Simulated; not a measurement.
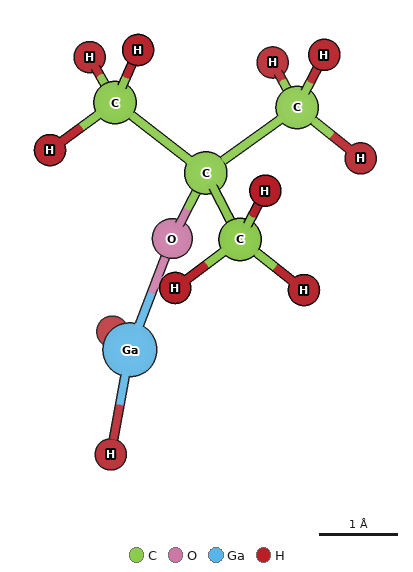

Starting structure of C4H11GaO. The picture is a ball-and-stick view, seen from a free direction.

The start comes from GFN2-xTB.

All numbers below come from RKS PBE0-D4/def2-TZVP.

Input
```yaml
crystal:
  periodic: [false, false, false]
  atoms:
    - {symbol: C, position_ang: [-0.644630, -0.855260, 1.282130]}
    - {symbol: C, position_ang: [0.183870, -0.128900, 0.220030]}
    - {symbol: C, position_ang: [1.420480, 0.510280, 0.856580]}
    - {symbol: C, position_ang: [0.600440, -1.105650, -0.881930]}
    - {symbol: O, position_ang: [-0.608490, 0.901490, -0.338380]}
    - {symbol: Ga, position_ang: [-1.597680, 1.662850, -1.485870]}
    - {symbol: H, position_ang: [-1.532230, -1.285730, 0.820550]}
    - {symbol: H, position_ang: [-0.063340, -1.647390, 1.746210]}
    - {symbol: H, position_ang: [-0.961350, -0.149000, 2.046120]}
    - {symbol: H, position_ang: [1.992960, 1.037880, 0.096270]}
    - {symbol: H, position_ang: [2.049020, -0.248950, 1.314320]}
    - {symbol: H, position_ang: [1.112870, 1.226140, 1.614920]}
    - {symbol: H, position_ang: [1.176950, -0.575530, -1.639020]}
    - {symbol: H, position_ang: [-0.290850, -1.520180, -1.352510]}
    - {symbol: H, position_ang: [1.201880, -1.914060, -0.474180]}
    - {symbol: H, position_ang: [-2.029130, 1.037520, -2.843710]}
    - {symbol: H, position_ang: [-2.010790, 3.054460, -0.981530]}
basis:
  gaussian: {orbitals: def2-TZVP}
hamiltonian: {xc: pbe0, dispersion: d4}
relax: {f_tol: 0.005, max_steps: 150}
```

Run as
```bash
dft run in.yaml --threads 4 --pin off --events-out ev --progress --plain --max-ram 11315MiB
```

**Predict the outcome.**

The energy falls by 6.32 kcal/mol in 19 geometry steps. The largest force component goes from 1.8 to 0.0029 eV/Å. H16 moves most after the best rigid fit: 1.47 Å. Largest moves by element: H 1.47 Å, O 0.48 Å, Ga 0.31 Å, C 0.27 Å. Near-neighbour distances that change, for instance: O5–Ga6 1.696 → 1.783 Å, Ga6–H17 1.537 → 1.557 Å, Ga6–H16 1.556 → 1.565 Å, C1–C2 1.530 → 1.524 Å. Bond angles that change, for instance: C2–O5–Ga6 157.1° → 127.3°, O5–Ga6–H16 124.9° → 120.0°, H16–Ga6–H17 125.2° → 127.8°. Among other motions, groups turn about C2–O5 by about 40°.

Step by step:

| step | E − E(0), kcal/mol | largest force component, eV/Å |
| --- | --- | --- |
| 0 | 0.00 | 1.8381 |
| 1 | -1.93 | 0.9592 |
| 2 | -3.29 | 0.4376 |
| 3 | -4.76 | 0.2475 |
| 4 | -5.06 | 0.3363 |
| 5 | -5.33 | 0.2267 |
| 6 | -5.58 | 0.1152 |
| 7 | -5.65 | 0.0306 |
| 8 | -5.67 | 0.0190 |
| 9 | -5.70 | 0.0981 |
| 10 | -5.73 | 0.1022 |
| 11 | -5.79 | 0.1339 |
| 12 | -5.82 | 0.2467 |
| 13 | -5.90 | 0.2564 |
| 14 | -6.03 | 0.3658 |
| 15 | -6.27 | 0.0506 |
| 16 | -6.30 | 0.0396 |
| 17 | -6.31 | 0.0488 |
| 18 | -6.31 | 0.0396 |
| 19 | -6.32 | 0.0029 |

Final geometry:

```xyz
17

C    -0.7380   -0.6980    1.0843
C     0.2797    0.0014    0.1908
C     1.5159    0.3752    0.9959
C     0.6655   -0.8976   -0.9779
O    -0.2589    1.2222   -0.2935
Ga   -1.7110    1.4370   -1.3055
H    -1.6294   -0.9729    0.5130
H    -0.3235   -1.6119    1.5168
H    -1.0368   -0.0360    1.9003
H     2.2323    0.8988    0.3598
H     2.0000   -0.5122    1.4111
H     1.2406    1.0396    1.8173
H     1.3680   -0.3778   -1.6336
H    -0.2177   -1.1741   -1.5611
H     1.1377   -1.8194   -0.6296
H    -2.5430    0.1909   -1.7559
H    -1.9815    2.9349   -1.6323
```

The end point in the same view:

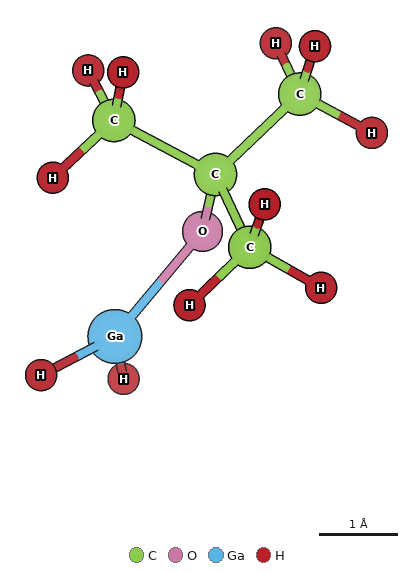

Timing: the PBE0-D4/def2-TZVP relaxation behind this (17 atoms in its input) took 2.3 min (wall time) on 4 threads of Arm Neoverse V2. The host was shared, and the program was a development build.
